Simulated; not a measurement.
**Geometry relaxation, with input and output: GaH3ClO3**

System: GaH3ClO3, multiplicity 2.
Method: UKS B3LYP-D4/def2-SVP.

The input holds or restrains some coordinates. It belongs to a series of runs on one base structure; here: pulled along the bonds that form and break, towards end B. Figures and captions count atoms from 1; the log counts them from 0 in places.

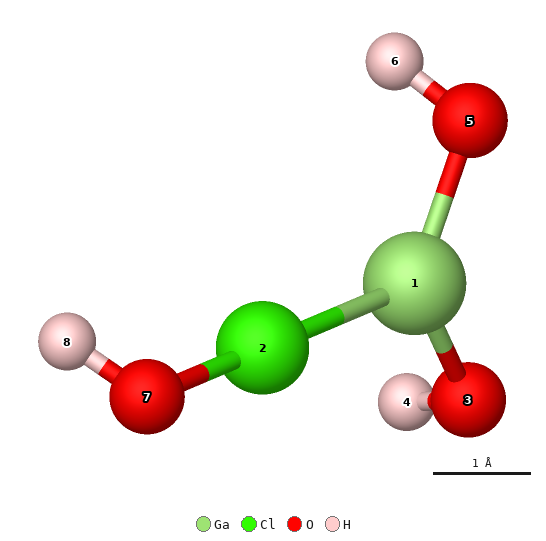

*The input geometry (ball-and-stick view, seen at a tilt; atoms are numbered from 1 in the order of the input). Sticks mark near contacts.*

Bond lengths as drawn: Cl–Ga 2.49 Å, Cl–O 1.89 Å, Ga–O 1.79 Å and H–O 1.01 Å.

The input
```yaml
crystal:
  periodic: [false, false, false]
  atoms:
    - { symbol: Ga, position_ang: [0.0, 0.0, 0.0] }
    - { symbol: Cl, position_ang: [0.0, 0.0, 2.49] }
    - { symbol: O, position_ang: [1.5501, 0.0, -0.895] }
    - { symbol: H, position_ang: [1.85, -0.9519, -1.0499] }
    - { symbol: O, position_ang: [-1.5501, 0.0, -0.895] }
    - { symbol: H, position_ang: [-2.0598, -0.8467, -0.6865] }
    - { symbol: O, position_ang: [0.0, 0.0, 4.38] }
    - { symbol: H, position_ang: [-0.5144, -0.8011, 4.7171] }
magnetization:
  spin_polarized: true
  initial_magnetization: 1
basis:
  gaussian: { orbitals: def2-SVP }
hamiltonian:
  xc: b3lyp
  dispersion: d4
relax:
  f_tol: 0.15
  max_steps: 25
  restrain:
    - { distance: [1, 6], at: 1.59, k: 30.0 }
    - { distance: [0, 1], at: 3.44, k: 30.0 }
output:
  orbitals: {}
```

Hardware: 4 threads of Intel Xeon (Granite Rapids), 32 GiB of memory available, shared host.

Launched with:
```bash
dft run input.yaml --threads 4 --pin off --max-ram 5120MiB --backend cpu --events-out ev --progress --plain --runs-dir out
```

Output
```
The last accepted step is kept in [file] (removed where the run ends without a failure and the disk answers)
Engine: dft, x86_64-unknown-linux-gnu
Functional definition: B3LYP
  parameter a0 = 0.2
  parameter ax = 0.72
  parameter ac = 0.81
  exchange = (1 - a0 - ax)*slater_x + ax*b88_x + a0*exact_x
  correlation = (1 - ac)*vwn_rpa_c + ac*lyp_c
1089 factors; integrals over basis functions are off by at most 3.0e-4 eV
mean field evaluation 1: about -71060.8840 eV, gradient 6.3e1 eV
mean field evaluation 2: about -70936.2804 eV, gradient 1.5e2 eV
mean field evaluation 4: about -71074.6710 eV, gradient 9.6e0 eV
mean field evaluation 8: about -71075.4582 eV, gradient 5.5e-1 eV
mean field evaluation 16: about -71075.4786 eV, gradient 2.4e-3 eV
mean field -71075.47864294 eV, -2611.9756634384 hartree, gradient 5.9e-5 eV, S^2 0.767008; 2 other end points of the search recorded, 0 dependent functions left out
the calculation of the forces begins
reference -71075.47890720 eV, -2611.9756731496 hartree; 38, 37 occupied and 69, 70 virtual orbitals, 1089 factors
relax step   1: F+E_penalty+E_count = -71075.71187636 eV  Δ(F+E_penalty+E_count) = +0.000e0 eV  max|allowed force component| = 3.032e0 eV/Å  E_restraint = 14.88750000 eV  max|allowed force component, restraints' pulls added| = 3.447e1 eV/Å  Δτ_max = 0.0000 Å  (53 SCF iters, accepted)
  distance Cl 1 - O 6 = 1.8900 Å
  distance Ga 0 - Cl 1 = 2.4900 Å
these checks for a lower state are left out or cut short: starts, cluster_reference, orbital_swaps, neighbouring_geometries, increment
1089 factors; integrals over basis functions are off by at most 3.8e-4 eV
mean field evaluation 32: about -71074.9973 eV, gradient 1.1e-3 eV
mean field -71074.99725173 eV, -2611.9579726375 hartree, gradient 2.0e-5 eV, S^2 0.757189; 0 other end points of the search recorded, 0 dependent functions left out
[... from here on the field's lines of each further geometry are left out, up to the last ...]
relax step   2: F+E_penalty+E_count = -71075.21989082 eV  Δ(F+E_penalty+E_count) = +4.920e-1 eV  max|allowed force component| = 2.115e0 eV/Å  E_restraint = 5.26974104 eV  max|allowed force component, restraints' pulls added| = 1.998e1 eV/Å  Δτ_max = 0.1947 Å  (42 SCF iters, accepted)
relax step   3: F+E_penalty+E_count = -71074.65688096 eV  Δ(F+E_penalty+E_count) = +5.630e-1 eV  max|allowed force component| = 4.792e0 eV/Å  E_restraint = 0.70687984 eV  max|allowed force component, restraints' pulls added| = 4.415e0 eV/Å  Δτ_max = 0.1948 Å  (41 SCF iters, accepted)
relax step   4: F+E_penalty+E_count = -71075.06886312 eV  Δ(F+E_penalty+E_count) = -4.120e-1 eV  max|allowed force component| = 2.020e0 eV/Å  E_restraint = 0.08291157 eV  max|allowed force component, restraints' pulls added| = 1.188e0 eV/Å  Δτ_max = 0.1998 Å  (39 SCF iters, accepted)
relax step   5: F+E_penalty+E_count = -71075.15986238 eV  Δ(F+E_penalty+E_count) = -9.100e-2 eV  max|allowed force component| = 1.818e0 eV/Å  E_restraint = 0.08661933 eV  max|allowed force component, restraints' pulls added| = 1.782e0 eV/Å  Δτ_max = 0.1922 Å  (39 SCF iters, accepted)
relax step   6: F+E_penalty+E_count = -71075.31035626 eV  Δ(F+E_penalty+E_count) = -1.505e-1 eV  max|allowed force component| = 1.932e0 eV/Å  E_restraint = 0.07182696 eV  max|allowed force component, restraints' pulls added| = 8.793e-1 eV/Å  Δτ_max = 0.2000 Å  (39 SCF iters, accepted)
relax step   7: F+E_penalty+E_count = -71075.39285811 eV  Δ(F+E_penalty+E_count) = -8.250e-2 eV  max|allowed force component| = 2.080e0 eV/Å  E_restraint = 0.06380870 eV  max|allowed force component, restraints' pulls added| = 2.685e-1 eV/Å  Δτ_max = 0.1999 Å  (39 SCF iters, accepted)
relax step   8: F+E_penalty+E_count = -71075.44264119 eV  Δ(F+E_penalty+E_count) = -4.978e-2 eV  max|allowed force component| = 2.007e0 eV/Å  E_restraint = 0.06501750 eV  max|allowed force component, restraints' pulls added| = 2.171e-1 eV/Å  Δτ_max = 0.1933 Å  (37 SCF iters, accepted)
relax step   9: F+E_penalty+E_count = -71075.43090932 eV  Δ(F+E_penalty+E_count) = +1.173e-2 eV  max|allowed force component| = 2.183e0 eV/Å  E_restraint = 0.05412115 eV  max|allowed force component, restraints' pulls added| = 6.769e-1 eV/Å  Δτ_max = 0.1185 Å  (38 SCF iters, rejected (line search))
relax step  10: F+E_penalty+E_count = -71075.45021882 eV  Δ(F+E_penalty+E_count) = -7.578e-3 eV  max|allowed force component| = 2.008e0 eV/Å  E_restraint = 0.06287720 eV  max|allowed force component, restraints' pulls added| = 2.481e-1 eV/Å  Δτ_max = 0.0579 Å  (36 SCF iters, accepted)
the calculation of the forces begins
reference -71075.25692108 eV, -2611.9675153101 hartree; 38, 37 occupied and 69, 70 virtual orbitals, 1089 factors
relax step  11: F+E_penalty+E_count = -71075.45853808 eV  Δ(F+E_penalty+E_count) = -8.319e-3 eV  max|allowed force component| = 1.993e0 eV/Å  E_restraint = 0.06302362 eV  max|allowed force component, restraints' pulls added| = 2.382e-2 eV/Å  Δτ_max = 0.1000 Å  (37 SCF iters, accepted)
  distance Cl 1 - O 6 = 1.6546 Å
  distance Ga 0 - Cl 1 = 3.4352 Å
1089 factors; integrals over basis functions are off by at most 5.0e-4 eV
mean field evaluation 96: about -71075.2567 eV, gradient 2.1e-5 eV
```

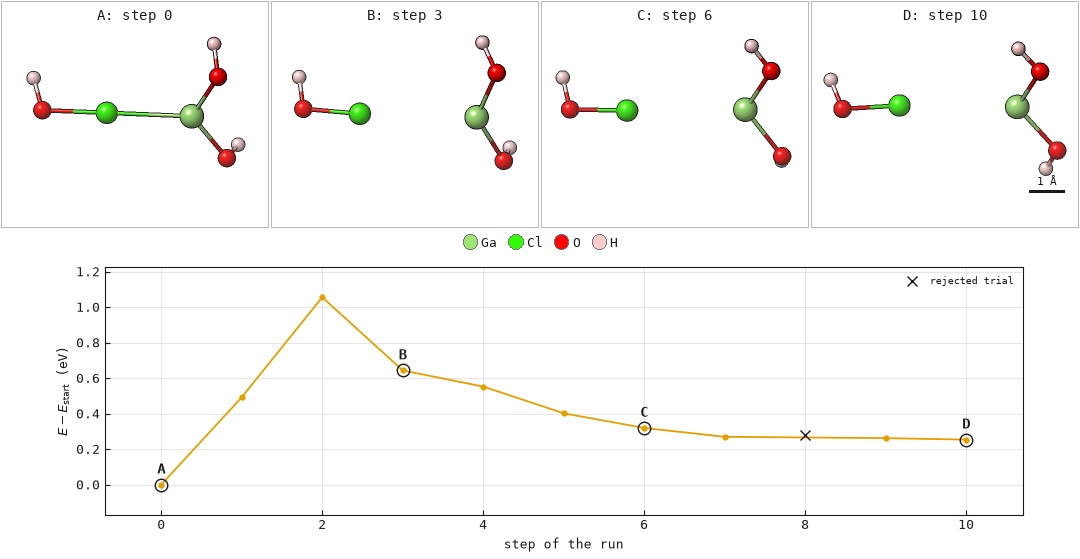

*Frames of the restrained relaxation (ball-and-stick view, seen at a tilt) above the curves, on which the letters mark them (the first geometry is step 0 here and step 1 in the log).*

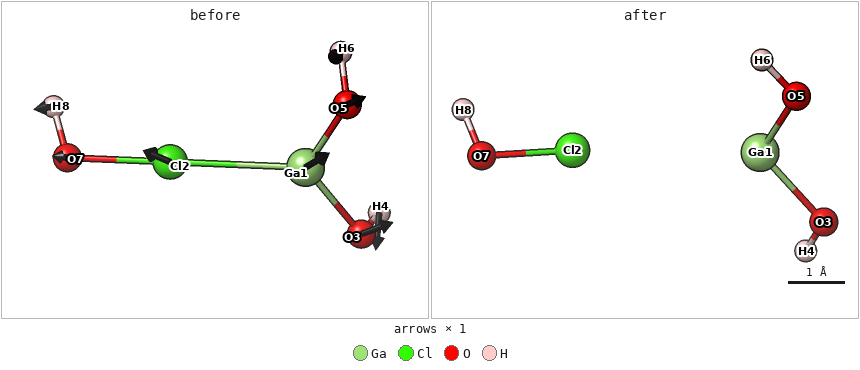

*Before (left) and after (right) the restrained relaxation, at one scale (ball-and-stick view, seen at a tilt). The black arrows give the displacements, at true length.*

The largest move after the best rigid fit is that of H4, 0.70 Å. By element the largest moves are H 0.70 Å, Cl 0.67 Å, O 0.63 Å, Ga 0.59 Å. Among the contacts that change: Ga1–Cl2 2.490 → 3.435 Å, Cl2–O7 1.890 → 1.655 Å, O3–H4 1.010 → 0.967 Å, Ga1–O3 1.790 → 1.805 Å. Bonds break: Ga1–Cl2 (2.49 → 3.44 Å). Among the angles that change: O3–Ga1–O5 120.0° → 113.7°, Ga1–O3–H4 109.5° → 114.3°, Cl2–O7–H8 109.5° → 104.9°. Over 10 geometry steps the energy rises by 0.253 eV. Largest force component: 3 eV/Å at the start, 2 eV/Å at the end. The line search rejected the trial step at point 8 (counted from 0) and went back. (Atoms are counted from 1 in the order of the input.)

```
mean field -71075.25666632 eV, -2611.9675059480 hartree, gradient 2.1e-5 eV, S^2 0.753293; 1 other end points of the search recorded, 0 dependent functions left out
the calculation of the forces begins
reference -71075.25692108 eV, -2611.9675153101 hartree; 38, 37 occupied and 69, 70 virtual orbitals, 1089 factors
Total energy: -71075.45879283 eV, -2611.9749339603 hartree
Atom 0 at     0.018837    -0.457235    -0.376737 Å, force     0.010890    -0.019341     0.148548 eV/Å
Atom 1 at     0.051328    -0.351051     3.056632 Å, force     0.181953    -0.505085    -1.993381 eV/Å
Atom 2 at     1.446471    -0.255064    -1.462345 Å, force     0.011023    -0.008939    -0.016581 eV/Å
Atom 3 at     2.298189    -0.419798    -1.034586 Å, force    -0.010451     0.014949     0.005550 eV/Å
Atom 4 at    -1.564299    -0.223141    -1.210997 Å, force    -0.014500     0.008329     0.005043 eV/Å
Atom 5 at    -2.331477    -0.303203    -0.627370 Å, force     0.004913     0.003907    -0.009965 eV/Å
Atom 6 at    -0.107500     0.085290     4.644779 Å, force    -0.191049     0.493826     1.874588 eV/Å
Atom 7 at    -0.535750    -0.675498     5.071324 Å, force     0.007222     0.012353    -0.013801 eV/Å
Dipole moment:    -0.103657    -0.420605     0.608651 e Å
```

Trajectory as extended XYZ (Å, eV, eV/Å), 11 frames, from step=1 to step=11
```
8
Properties=species:S:1:pos:R:3:forces:R:3 step=1 energy=-71075.71188
Ga    0.0000    0.0000    0.0000    0.0077  -0.1271   1.1391
Cl    0.0000    0.0000    2.4900   -0.0280  -0.0680  -3.0316
O     1.5501    0.0000   -0.8950    0.5981  -1.6532  -0.2238
H     1.8500   -0.9519   -1.0499   -0.4160   1.7323   0.2562
O    -1.5501    0.0000   -0.8950   -0.9382  -1.6456   0.3149
H    -2.0598   -0.8467   -0.6865    0.7046   1.6408  -0.3063
O     0.0000    0.0000    4.3800   -0.5696  -0.9051   2.7230
H    -0.5144   -0.8011    4.7171    0.6414   1.0260  -0.8715
8
Properties=species:S:1:pos:R:3:forces:R:3 step=2 energy=-71075.21989
Ga   -0.0008   -0.0010   -0.1813   -0.0297   0.0779   2.1151
Cl    0.0004    0.0002    2.6847   -0.0863  -0.1395  -1.6710
O     1.5810   -0.0067   -0.9196    1.3973  -0.7997  -0.8951
H     1.8525   -0.9452   -1.0506    0.0582   0.7640   0.0090
O    -1.5835   -0.0072   -0.9204   -1.5921  -0.8798  -0.6841
H    -2.0597   -0.8393   -0.6865    0.1630   0.8381  -0.1574
O    -0.0008   -0.0015    4.4224   -0.2967  -0.4769   1.8367
H    -0.5133   -0.7989    4.7120    0.3863   0.6159  -0.5533
8
Properties=species:S:1:pos:R:3:forces:R:3 step=3 energy=-71074.65688
Ga   -0.0021    0.0077   -0.3435   -0.0901   0.1492   2.4462
Cl   -0.0023   -0.0038    2.8794    0.1037   0.1669  -4.7923
O     1.6219   -0.0130   -0.9541    1.5899   0.0121  -1.0768
H     1.8667   -0.9437   -1.0563    0.3888  -0.1158  -0.1314
O    -1.6268   -0.0155   -0.9563   -1.6349  -0.1111  -1.2093
H    -2.0694   -0.8338   -0.6877   -0.2545   0.0630   0.0621
O    -0.0012   -0.0026    4.4697   -0.2049  -0.3314   4.4230
H    -0.5109   -0.7951    4.7095    0.1021   0.1672   0.2785
8
Properties=species:S:1:pos:R:3:forces:R:3 step=4 energy=-71075.06886
Ga   -0.0072    0.0276   -0.4375   -0.0641   0.0661   1.3868
Cl    0.0289    0.0378    2.9857    0.0291   0.0729  -2.0202
O     1.6546   -0.0124   -1.0863    0.5214  -0.3650  -0.5574
H     1.9551   -0.9423   -1.0913    0.0932   0.3331  -0.0609
O    -1.6451   -0.0778   -1.1452   -1.1717  -1.1881   0.0421
H    -2.1654   -0.7837   -0.6600    0.6293   1.1538  -0.6452
O    -0.0126   -0.0295    4.6463    0.0711   0.0882   1.8246
H    -0.5324   -0.8194    4.8490   -0.1081  -0.1610   0.0301
8
Properties=species:S:1:pos:R:3:forces:R:3 step=5 energy=-71075.15986
Ga   -0.0121   -0.0348   -0.4014   -0.0314  -0.0097   0.4543
Cl    0.0253    0.0681    3.0357    0.0083   0.0916  -1.8183
O     1.6439   -0.0021   -1.1435   -0.0539  -0.3214  -0.1684
H     2.0252   -0.9010   -1.1252   -0.0112   0.3302  -0.0278
O    -1.6008   -0.2082   -1.2792   -1.4724  -1.2293   1.6727
H    -2.2583   -0.6427   -0.6044    1.5764   1.2419  -1.7817
O    -0.0008   -0.0484    4.6974   -0.0251  -0.1167   1.6885
H    -0.5466   -0.8307    4.8814    0.0093   0.0134  -0.0192
8
Properties=species:S:1:pos:R:3:forces:R:3 step=6 energy=-71075.31036
Ga    0.0067   -0.2196   -0.3274    0.0531   0.0474  -0.0647
Cl    0.0292    0.0326    3.0996    0.0296   0.0283  -1.9323
O     1.5505    0.0053   -1.2611    0.0204  -0.4087   0.0431
H     2.0784   -0.8153   -1.2211   -0.0343   0.3845  -0.0075
O    -1.5443   -0.2276   -1.2849   -0.4692  -0.3785   0.8793
H    -2.2433   -0.5438   -0.6606    0.4307   0.3836  -0.7250
O    -0.0040   -0.0446    4.7565   -0.0507  -0.0811   1.8279
H    -0.5976   -0.7868    4.9597    0.0202   0.0244  -0.0207
8
Properties=species:S:1:pos:R:3:forces:R:3 step=7 energy=-71075.39286
Ga    0.0163   -0.3289   -0.3413   -0.0007  -0.0735   0.1898
Cl    0.0343   -0.1085    3.0868    0.0698  -0.1639  -2.0798
O     1.5012   -0.0523   -1.3376    0.1078  -0.2471  -0.0689
H     2.2189   -0.6858   -1.1624   -0.1602   0.2685   0.0449
O    -1.5513   -0.2651   -1.2367   -0.0120   0.0374  -0.0668
H    -2.3436   -0.4192   -0.7029    0.0631   0.0364   0.0363
O    -0.0196    0.0011    4.7373   -0.0800   0.1288   1.9478
H    -0.5805   -0.7410    5.0175    0.0122   0.0133  -0.0034
8
Properties=species:S:1:pos:R:3:forces:R:3 step=8 energy=-71075.44264
Ga    0.0172   -0.5112   -0.3691   -0.0412   0.0788  -0.0388
Cl    0.0285   -0.2306    3.0535    0.0875  -0.3513  -2.0066
O     1.4497   -0.1249   -1.4048    0.0797  -0.1840   0.0913
H     2.2752   -0.5193   -1.0819   -0.0845   0.1345  -0.0319
O    -1.5574   -0.2379   -1.2240    0.0975   0.0020   0.1512
H    -2.3181   -0.3237   -0.6326   -0.0558  -0.0044  -0.0403
O    -0.0375    0.0367    4.6860   -0.0827   0.3273   1.8717
H    -0.5817   -0.6887    5.0335   -0.0005  -0.0028   0.0034
8
Properties=species:S:1:pos:R:3:forces:R:3 step=9 energy=-71075.43091 accepted=F
Ga    0.0173   -0.4677   -0.3688   -0.1215   0.0271   0.0258
Cl    0.0374   -0.3237    3.0552    0.0255  -0.5842  -2.0049
O     1.4416   -0.2347   -1.4488   -0.6512   0.1229  -0.3468
H     2.2899   -0.4211   -1.0578    0.6769  -0.1314   0.3434
O    -1.5596   -0.2520   -1.2393   -0.0053  -0.0111   0.2480
H    -2.3234   -0.2896   -0.6412    0.0996  -0.0006  -0.1371
O    -0.0571    0.0444    4.6595   -0.0601   0.6195   2.1828
H    -0.5703   -0.6552    5.1019    0.0360  -0.0422  -0.3113
8
Properties=species:S:1:pos:R:3:forces:R:3 step=10 energy=-71075.45022
Ga    0.0168   -0.5021   -0.3734   -0.0484   0.0507   0.0367
Cl    0.0353   -0.2524    3.0523    0.0849  -0.3967  -2.0083
O     1.4443   -0.1760   -1.4315    0.2481  -0.1620   0.1219
H     2.2909   -0.4768   -1.0579   -0.2430   0.1368  -0.0965
O    -1.5611   -0.2321   -1.2184    0.0659   0.0004   0.0962
H    -2.3266   -0.3164   -0.6330   -0.0256  -0.0035  -0.0244
O    -0.0445    0.0402    4.6789   -0.0810   0.3894   1.9185
H    -0.5792   -0.6840    5.0438   -0.0009  -0.0150  -0.0441
8
Properties=species:S:1:pos:R:3:forces:R:3 step=11 energy=-71075.45854
Ga    0.0188   -0.4572   -0.3767    0.0109  -0.0193   0.1485
Cl    0.0513   -0.3511    3.0566    0.1820  -0.5051  -1.9934
O     1.4465   -0.2551   -1.4623    0.0110  -0.0089  -0.0166
H     2.2982   -0.4198   -1.0346   -0.0105   0.0149   0.0056
O    -1.5643   -0.2231   -1.2110   -0.0145   0.0083   0.0050
H    -2.3315   -0.3032   -0.6274    0.0049   0.0039  -0.0100
O    -0.1075    0.0853    4.6448   -0.1910   0.4938   1.8746
H    -0.5357   -0.6755    5.0713    0.0072   0.0124  -0.0138
```

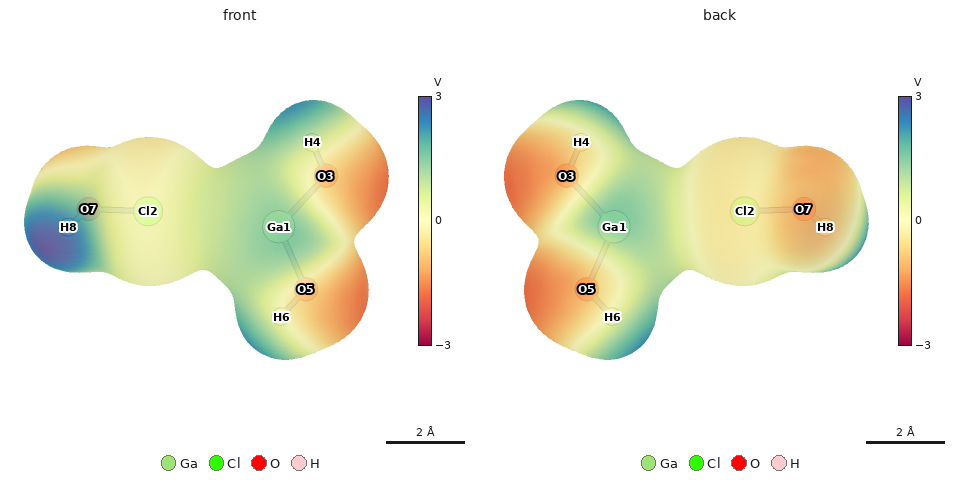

*The electrostatic potential painted on the density surface at 0.002 e/bohr³, seen face on and from behind; the colour scale runs from red (negative) to blue (positive).*

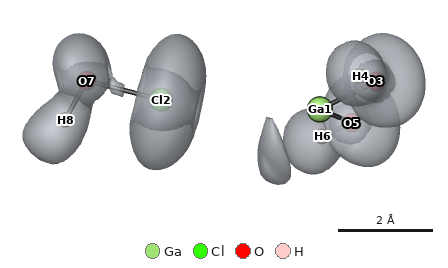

*Isosurface of the ELF at 0.75 (grey), seen from the side. Core shells and regions of very low density are left out.*

Values along the shortest contacts: Ga1···Cl2 (3.44 Å): the ELF is only about 0.05 between them; a non-bonded, intermolecular contact.

Summary

```tsv
quantity	value
outcome	converged under the restraints of the input
total energy	−71075.4588 eV
mean-field energy	−71075.2569 eV
⟨S²⟩	0.753
largest force (length of the vector) at the end, held atoms and coordinates included	2.064 eV/Å
wall time	16 s (CPU time 56 s)
peak memory	0.39 GiB
```
